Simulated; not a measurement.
# Te2Pt monolayer (1T): modes against uniaxial strain along the armchair direction, normal to a, with the width clamped

Aim: how do the optical modes of Te2Pt monolayer (1T) shift and split under this strain?

Method: DFT LDA, scalar-relativistic, plane waves, PAW; PAW set soft_1.

**1. Set-up**

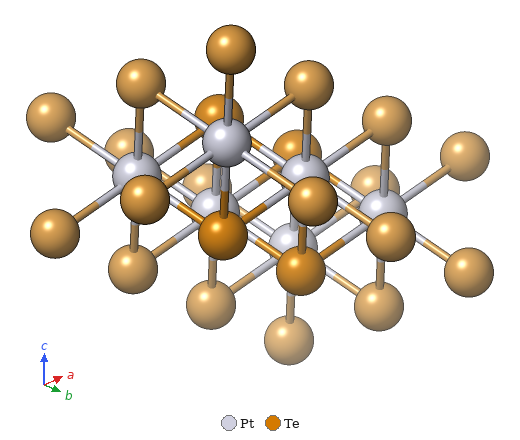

The cell as given, from a free direction (platinum light grey, tellurium orange). 1×2×1 cells are drawn. Some periodic images of atoms are drawn too.

The cell holds 3 atoms: 1 Pt and 2 Te. Cell: a = 3.880 Å, b = 3.880 Å, c = 30.424 Å, α = 90.0°, β = 90.0°, γ = 120.0°. Vacuum lies along c. The height across the vacuum is the one that the program set for its solve, not the one typed.

**2. A rough relaxation first**

The start is far from rest, so a relaxation with loose tolerances brings it close first. The program lengthens the typed cell of 20.0 Å along the normal to 30.4 Å, as its cut-off of the electrostatics needs, and moves no atom.

Contents of input.yaml:

```yaml
crystal:
  lattice:
    - [3.88, 0.0, 0.0]
    - [-1.94, 3.36018, 0.0]
    - [0.0, 0.0, 20.0]
  atoms:
    - { symbol: Pt, position: [0.0, 0.0, 0.5] }
    - { symbol: Te, position: [0.333333, 0.666667, 0.5828] }
    - { symbol: Te, position: [0.666667, 0.333333, 0.4172] }
  periodic: [true, true, false]
kpoints:
  mp_grid: { grid: [6, 6, 1] }
hamiltonian:
  xc: lda
  pseudopotentials: { kind: paw, paw: { folder: soft_1 }, xc_functional: pbe }
scf:
  occupations: { method: gaussian, width: 0.1 }
output:
  forces: true
  stress: true
  eigenvalues: true
relax:
  adjacent_minimum: "off"
  f_tol: 0.05
  max_steps: 80
  cell: { stress_2d_tol: 0.02 }
```

The run is started by

```bash
dft run input.yaml --threads 4 --pin off --max-ram 16384MiB --backend cpu --events-out ev --progress --plain --runs-dir out
```

Numbers of over 12 decimals in the logs are rounded to 6 here.

Output:

```text
[...]
F+E_penalty+E_count = -25901.65479694 eV   max|allowed force component| = 3.452e-3 eV/Å   (the final SCF, on the basis selected at the relaxed cell)
  cell:  # Å, volume = 409.1175 Å³
    - [3.940493, 0.0, 0]
    - [-1.970246, 3.412567, 0]
    - [0, 0, 30.424]
  atoms:
    - { symbol: Pt, position: [0, 0, 0.328688] }
    - { symbol: Te, position: [0.333333, 0.666667, 0.373766] }
    - { symbol: Te, position: [0.666667, 0.333333, 0.283610] }
[key lines of the parts left out:]
SCF converged after 8 iterations
Free energy (F): -25901.654797 eV
Fermi energy:    -4.461519 eV
P = ½ c Tr σ = 0.0072 N/m
```

It took 9.1 s on 4 threads of Arm Neoverse V2, shared host; peak memory 0.67 GiB.

The steps of the relaxation:

```
step  energy less that of the first step (eV)  largest force component (eV/Å)  volume (Å³)
   1                                   0.0000                          2.1968       396.65
   2                                  -0.5937                          0.4905       392.73
   3                                  -0.6405                          0.2467       408.54
   4                                  -0.6455                          0.0032       409.12
  5*                                  -0.6464                          0.0035       409.12
```

Relaxation steps marked * repeat the geometry before them on a plane-wave basis chosen anew for their cell, so energy and pressure can jump there.

The run keeps the 12 symmetry operations that it works with, so distortions that break them were not tested.

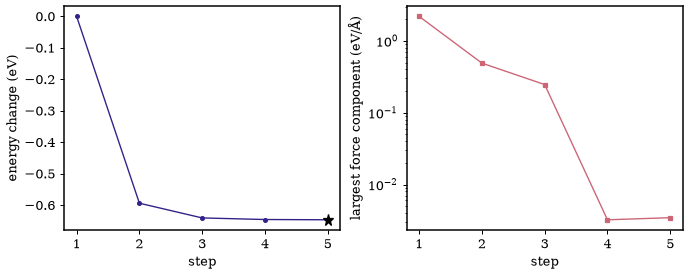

Energy and largest force along the relaxation. Stars mark steps on a basis chosen anew.

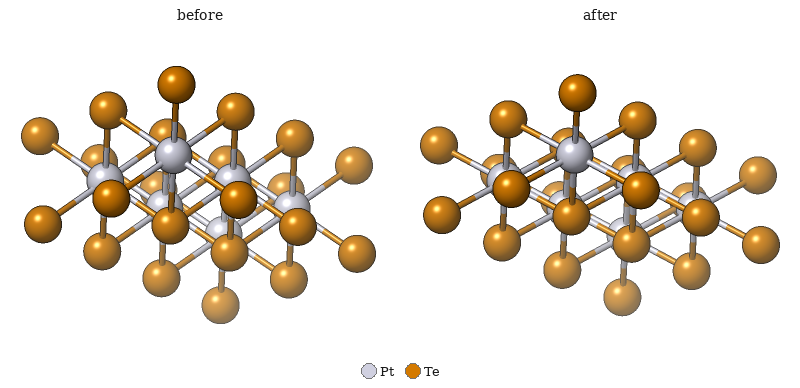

The structure before and after the relaxation, drawn at the same scale.

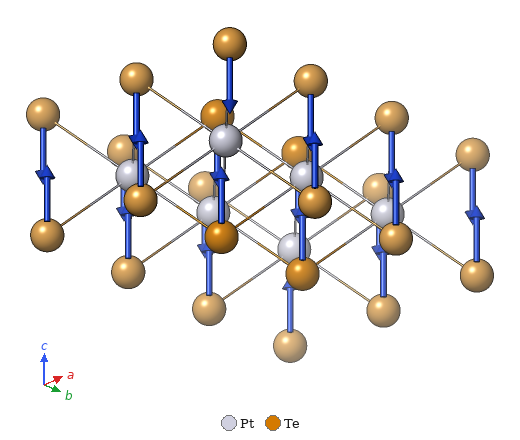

Displacements in the relaxation, exaggerated, measured against the changing cell; the longest in the cell stands for 0.28 Å. 1×2×1 cells are drawn. Some periodic images of atoms are drawn too.

| cell as run | before | after | change |
| --- | --- | --- | --- |
| a (Å) | 3.880 | 3.940 | +1.6 % |
| b (Å) | 3.880 | 3.940 | +1.6 % |

The atoms that moved most (Å, along periodic axes as changes of fractional coordinates times the final cell, across vacuum about the mean position):

| atom | dx | dy | dz | length |
| --- | --- | --- | --- | --- |
| Te3 | 0.000 | 0.000 | 0.285 | 0.285 |
| Te2 | 0.000 | 0.000 | -0.285 | 0.285 |

Final coordinates:

```cif
data_structure
_symmetry_space_group_name_H-M 'P 1'
_symmetry_Int_Tables_number 1
_cell_length_a 3.9405
_cell_length_b 3.9405
_cell_length_c 30.4240
_cell_angle_alpha 90.000
_cell_angle_beta 90.000
_cell_angle_gamma 120.000
_cell_volume 409.12
loop_
_atom_site_label
_atom_site_type_symbol
_atom_site_fract_x
_atom_site_fract_y
_atom_site_fract_z
_atom_site_occupancy
Pt1 Pt 0.00000 0.00000 0.32869 1
Te2 Te 0.33333 0.66667 0.37377 1
Te3 Te 0.66667 0.33333 0.28361 1
```

Numbers from this step:

- gap on the k-mesh: 0.9690 eV
- area per atom: 4.482 Å²

The relaxation ends with a largest force component of 0.0035 eV/Å.

**3. Bringing the structure to rest**

The cell and atoms are relaxed, since residual forces and stress would shift the frequencies.

input.yaml, the sections that differ from step 2:

```yaml
crystal:
  lattice:
    - [3.9404927629, 0.0, 0.0]
    - [-1.9702463815, 3.4125668361, 0.0]
    - [0.0, 0.0, 30.424]
  atoms:
    - { symbol: Pt, position: [0.0, 0.0, 0.328687878] }
    - { symbol: Te, position: [0.3333333333, 0.6666666667, 0.3737659703] }
    - { symbol: Te, position: [0.6666666667, 0.3333333333, 0.2836097857] }
  periodic: [true, true, false]
kpoints:
  mp_grid: { grid: [9, 9, 1] }
scf:
  occupations: { method: gaussian, width: 0.02 }
relax:
  adjacent_minimum: "off"
  f_tol: 0.005
  max_steps: 80
  cell: { stress_2d_tol: 0.02 }
# hamiltonian, output: as in step 2
```

Output:

```text
[...]
Crystal: 3 atoms, lattice volume = 409.117 Å³
Basis set: ecut = 420 eV, 8093 PW (Γ)
Bands: 30, of which v1, the nominal top of the filled ones, is band 25 counted from 1 (24 counted from 0)
Symmetry: 12 space group operations
[...]
k-points: 12 of 81
[...]
° read free of the cell's end (the report's vacuum.weakly_bound_levels)
--- Relaxed structure (4 steps of the walk, 3 accepted, 1 SCFs on fresh bases) ---
[...]
cell:  # Å, volume = 408.4961 Å³
    - [3.937499, 2.8845710035792617e-11, 0]
    - [-1.968750, 3.409974, 0]
    - [0, 0, 30.424]
  atoms:
    - { symbol: Pt, position: [0, 0, 0.328687878] }
    - { symbol: Te, position: [0.333333, 0.666667, 0.373843] }
    - { symbol: Te, position: [0.666667, 0.333333, 0.283532] }
[key lines of the parts left out:]
SCF converged after 8 iterations
Free energy (F): -25901.665671 eV
Fermi energy:    -4.566710 eV
P = ½ c Tr σ = -0.0013 N/m
```

It took 15 s on 4 threads; peak memory 0.73 GiB.

Little changed from the start: no atom moved by 0.005 Å and no cell edge by 0.1 %.

Numbers from this step:

- gap on the k-mesh: 0.6871 eV
- area per atom: 4.476 Å²

**4. Tight relaxation**

Phonons need small forces and stress, so the relaxation is finished with tight tolerances on 9×9×1 k points.

Contents of input.yaml:

```yaml
crystal:
  lattice:
    - [3.9374991884, 0.0, 0.0]
    - [-1.9687495942, 3.4099743245, 0.0]
    - [0.0, 0.0, 30.424]
  atoms:
    - { symbol: Pt, position: [0.0, 0.0, 0.328687878] }
    - { symbol: Te, position: [0.3333333333, 0.6666666667, 0.3738433235] }
    - { symbol: Te, position: [0.6666666667, 0.3333333333, 0.2835324325] }
  periodic: [true, true, false]
kpoints:
  mp_grid: { grid: [9, 9, 1] }
hamiltonian:
  xc: lda
  pseudopotentials: { kind: paw, paw: { folder: soft_1 }, xc_functional: pbe }
scf:
  occupations: { method: fixed }
output:
  forces: true
  stress: true
  eigenvalues: true
  write_density: true
  write_potential: true
  elf: true
  volumetric_format: npy
relax:
  adjacent_minimum: "off"
  f_tol: 0.001
  max_steps: 60
  cell: { stress_2d_tol: 0.002 }
```

Output:

```text
[...]
Crystal: 3 atoms, lattice volume = 408.496 Å³
Basis set: ecut = 420 eV, 8093 PW (Γ)
Bands: 30, of which v1, the nominal top of the filled ones, is band 25 counted from 1 (24 counted from 0)
Symmetry: 12 space group operations
[...]
k-points: 12 of 81
[...]
° read free of the cell's end (the report's vacuum.weakly_bound_levels)
--- Relaxed structure (1 steps of the walk, 1 accepted, 1 SCFs on fresh bases) ---
[...]
cell:  # Å, volume = 408.4961 Å³
    - [3.937499, 0.0, 0.0]
    - [-1.968750, 3.409974, 0.0]
    - [0.0, 0.0, 30.424]
  atoms:
    - { symbol: Pt, position: [0.0, 0.0, 0.328687878] }
    - { symbol: Te, position: [0.333333, 0.666667, 0.373843] }
    - { symbol: Te, position: [0.666667, 0.333333, 0.2835324325] }
[key lines of the parts left out:]
SCF converged after 8 iterations
Free energy (F): -25901.665671 eV
Fermi energy:    -4.909930 eV
P = ½ c Tr σ = -0.0013 N/m
```

Run time: 7.8 s. Hardware: 4 threads; peak memory 0.71 GiB.

Little changed from the start: no atom moved by 0.005 Å and no cell edge by 0.1 %.

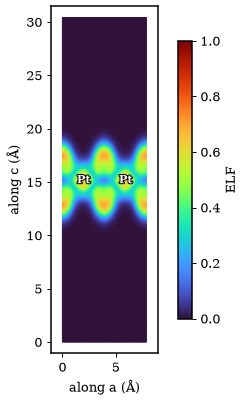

ELF in the ac plane at fractional y = 0.000, with atoms of Pt within 0.2 Å of it. It is the smooth field of the valence electrons, not physical close to the nuclei. The map starts off the cell's origin, so that atoms lie inside it.

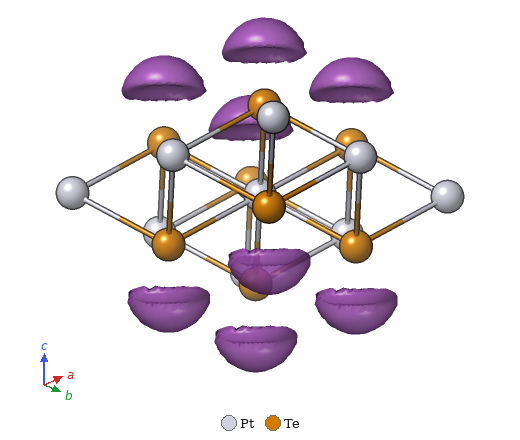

Surface of ELF = 0.78. 2×2×1 cells are drawn.

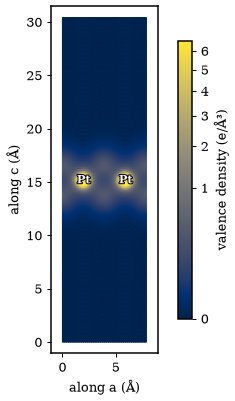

Valence density in the ac plane at fractional y = 0.000, with atoms of Pt within 0.2 Å of it. It is the smooth field of the valence electrons, not physical close to the nuclei. The map starts off the cell's origin, so that atoms lie inside it. The colour scale is stretched toward low values.

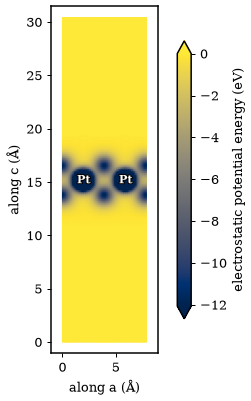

Electrostatic potential energy in the ac plane at fractional y = 0.000, with atoms of Pt within 0.2 Å of it. With pseudopotentials it is smooth inside the atoms' cores, unlike the true potential. The map starts off the cell's origin, so that atoms lie inside it.

The largest force component left is 0.052 meV/Å, within the tolerances set.

**5. Modes at rest**

Phonons follow from the second derivative of the energy, found here by linear response.

The modes at rest are the reference of the series.

input.yaml: that of step 4 with these lines changed.

```diff
@@ -18,13 +18,4 @@
 output:
-  forces: true
-  stress: true
   eigenvalues: true
-  write_density: true
-  write_potential: true
-  elf: true
-  volumetric_format: npy
-relax:
-  adjacent_minimum: "off"
-  f_tol: 0.001
-  max_steps: 60
-  cell: { stress_2d_tol: 0.002 }
+phonons:
+  method: dfpt
```

Output:

```text
Warning: crystal.symmetry: narrowed to the stabiliser of the run's FFT grids — unitary ops 12 → 6. A phonons.method: dfpt run fills in the rows of the dynamical matrix that it does not solve by its symmetry operations, which is exact only for operations that map its FFT grids onto themselves: filled in by any other, the frequencies could depend on the order in which like atoms are typed, or, by more than the grids' own error, on where the crystal sits among the grids' points. Excluded: 6 operations. The run can therefore solve more perturbations, solve them on more k-points, or both, and cost more. [rest of the remark cut]
[...]
Crystal: 3 atoms, lattice volume = 408.496 Å³
Basis set: ecut = 420 eV, 8093 PW (Γ), exchange–correlation on 54×54×432 points (8 copies of the dense FFT grid, shifted against one another)
Bands: 30, of which v1, the nominal top of the filled ones, is band 25 counted from 1 (24 counted from 0)
Symmetry: 12 space group operations
k-points: 25 of 81 (irreducible under 2 space group operations, time reversal used)
[...]
SCF iter   1: F=—  HF=-25902.248946 eV  |F-HF|=—  |Δ(HF+E_count)|=         —  Δρ=2.56e-2  dr2=2.47e0  ethr=3.10e-3  ⟨swp⟩=7.2  Hψ=3565  notcnv=0  defer=72
[...]
SCF iter  10: F=-25901.665661 eV  HF=-25901.665661 eV  |F-HF|=1.96e-10  |Δ(HF+E_count)|=   1.71e-9  Δρ=5.74e-8  dr2=1.79e-11  ethr=1.00e-12  ⟨swp⟩=31.0  Hψ=8533  notcnv=0
SCF 1 converged in 10 iterations: F = -25901.665661 eV  dr2 = 1.79e-11
[...]
DFPT response loops at Γ: preconditioner auto → none (the input reference at scf.mixing.eps_inf says where Resta's filter doesn't serve); β = 0.50; Broyden in place of MSR1
SCF converged after 10 iterations
Free energy (F): -25901.665661 eV
[...]
Internal energy: -25901.665661 eV  (E = F + TS)
E sigma→0 (E₀):  -25901.665661 eV
Fermi energy:    -4.909941 eV
[...]
--- Band table (eV; the first three rows and the last of 25) ---
  k-point 0: bands = [... 21 lower, -6.9525, -5.7233, -4.9099, -4.9099, -2.4267, -2.4267, -1.0594 (-1.0595°), -0.9148, ... 1 higher]
  k-point 1: bands = [... 21 lower, -7.1982, -5.5208, -5.3439, -5.0346, -3.3484, -2.6366, -0.6936 (-0.6941°), -0.4878, ... 1 higher]
  k-point 2: bands = [... 21 lower, -7.7198, -6.0782, -5.5129, -5.3183, -4.2120, -2.8388, -0.7881 (-0.7881°), -0.0990, ... 1 higher]
  k-point 24: bands = [... 21 lower, -8.0177, -7.1361, -6.8871, -5.7118, -4.2229, -3.2660, -0.2931, 0.2390, ... 1 higher]
  ° read free of the cell's end (the report's vacuum.weakly_bound_levels)
--- Phonons (Γ-DFPT): 6 representative perturbations + reference, on 25 of 81 k-points (Σ response iterations 26) ---
  ASR residual: 9.275e-5 → 0.000e0 eV/Å²; symmetrization residual: 1.467e-4 eV/Å²
  The last average, over the group as it would stand without the narrowing to the FFT grids, took up to 7.892e-6 eV/Å² of the zone centre's force constants
  ASR residual per site (eV/Å²): 9.28e-5 1.15e-6 1.16e-5
  Γ frequencies (cm⁻¹): 0.00 0.00 0.00 134.21 134.21 159.33 185.52 185.52 185.61
  non-analytic LO–TO correction: not included (Born effective charges unavailable; polar crystals: no LO–TO splitting at Γ)
```

Elapsed: 67 s, on 4 threads; peak memory 1.4 GiB; 4.2 min of CPU time.

Reading the cycles: dr2 is the Hartree energy of the density residual (eV), the measure of convergence; HF is the Harris–Foulkes estimate of the energy, which meets the free energy F at convergence.

This step gave:

```yaml
sum_rule_residual_before_enforcement: 9.28e-5 eV/Å²
point_group: -3m
highest_optical_mode_at_the_zone_centre_no_lo_to_term: 185.6 cm⁻¹
lowest_optical_zone_centre_mode: 134.2 cm⁻¹
```

Without the LO-TO term. Patterns of degenerate modes are one choice out of their space. Modes at Γ, with each element's share of the kinetic energy:

```csv
mode,frequency (cm⁻¹),symmetry,Pt %,Te %
1,0.0,acoustic,43,57
2,0.0,acoustic,43,57
3,0.0,acoustic,43,57
4,134.2,Eg,0,100
5,134.2,Eg,0,100
6,159.3,A1g,0,100
7,185.5,Eu,57,43
8,185.5,Eu,57,43
9,185.6,A2u,57,43
```

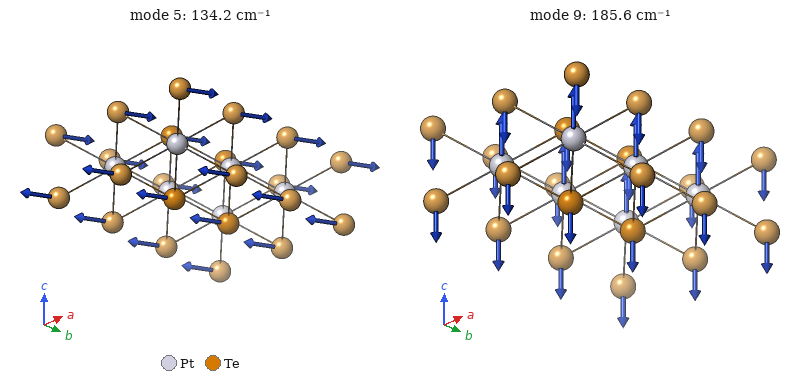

Displacement patterns of modes 5 and 9 at Γ; arrows are exaggerated. 1×2×1 cells are drawn. Some periodic images of atoms are drawn too.

Before it was imposed, the acoustic sum rule was missed by 9.3e-5 eV/Å². Small misses are needed for a sound result but don't prove that mesh and cutoff are converged. The lowest optical mode is real, 134 cm⁻¹.

**6. A member of the series: uniaxial strain of +5 % along the armchair direction, normal to a, with the width clamped**

The cell takes a uniaxial strain of +5 % along the armchair direction, normal to a, with the width clamped. The cell is held, and the atoms relax in it.

input.yaml, the sections that differ from step 5:

```yaml
crystal:
  lattice:
    - [3.9374991884, 0.0, 0.0]
    - [-1.9687495942, 3.5804730406, 0.0]
    - [0.0, 0.0, 30.424]
  atoms:
    - { symbol: Pt, position: [0.0, 0.0, 0.328687878] }
    - { symbol: Te, position: [0.329752589, 0.6595051779, 0.3724929681] }
    - { symbol: Te, position: [0.670247411, 0.3404948221, 0.2848827879] }
  periodic: [true, true, false]
scf:
  occupations: { method: gaussian, width: 0.02 }
output:
  forces: true
  stress: true
  eigenvalues: true
relax:
  adjacent_minimum: "off"
  f_tol: 0.001
  max_steps: 60
# kpoints, hamiltonian: as in step 5
# phonons: removed
```

Output:

```text
[...]
--- Relaxed structure (5 steps of the walk, 4 accepted, 0 SCFs on fresh bases) ---
  F+E_penalty+E_count = -25901.59368474 eV   max|allowed force component| = 2.555e-6 eV/Å
  cell:  # Å, volume = 428.9209 Å³
    - [3.9374991884, 0.0, 0.0]
    - [-1.9687495942, 3.5804730406, 0.0]
    - [0.0, 0.0, 30.424]
  atoms:
    - { symbol: Pt, position: [0.0, 0.0, 0.328687878] }
    - { symbol: Te, position: [0.329085, 0.658169, 0.372172] }
    - { symbol: Te, position: [0.670915, 0.341831, 0.285204] }
[key lines of the parts left out:]
SCF converged after 4 iterations
Free energy (F): -25901.593685 eV
Fermi energy:    -4.636933 eV
P = ½ c Tr σ = -2.1255 N/m
```

Run time: 30 s. Hardware: 4 threads; peak memory 0.79 GiB; 1.9 min of CPU time.

Step by step:

```csv
step,energy less that of the first step (eV),largest force component (eV/Å)
1,0.0000,0.1089
2,0.0149,0.4266
3,-0.0012,0.0053
4,-0.0012,0.0027
5,-0.0012,0.0000
```

Relaxation step 2 was tried and not accepted.

The run keeps the 4 symmetry operations that it works with, so distortions that break them were not tested.

The atoms that moved most (Å):

| atom | dx | dy | dz | length |
| --- | --- | --- | --- | --- |
| Te3 | 0.000 | 0.005 | 0.010 | 0.011 |
| Te2 | 0.000 | -0.005 | -0.010 | 0.011 |

The relaxed structure:

```xyz
3
Lattice="3.9375 0.0000 0.0000 -1.9687 3.5805 0.0000 0.0000 0.0000 30.4240" Properties=species:S:1:pos:R:3
Pt    0.0000    0.0000   10.0000
Te    0.0000    2.3566   11.3230
Te    1.9687    1.2239    8.6770
```

Numbers from this step:

```
gap on the k-mesh : 0.6065 eV
area per atom     : 4.699 Å²
```

The largest force component left is 0.0026 meV/Å.

(Part 1 of 2 ends here.)

[Logs are printed without paths, hosts, clocks, repeated set-up lines and the standing remarks that a program may print on its own settings, such as how far it seeks lower states.]

[Hosts, paths, dates, database ids (printed as entryN), source tags and the programs' standing remarks are cut or masked in the printed files.]
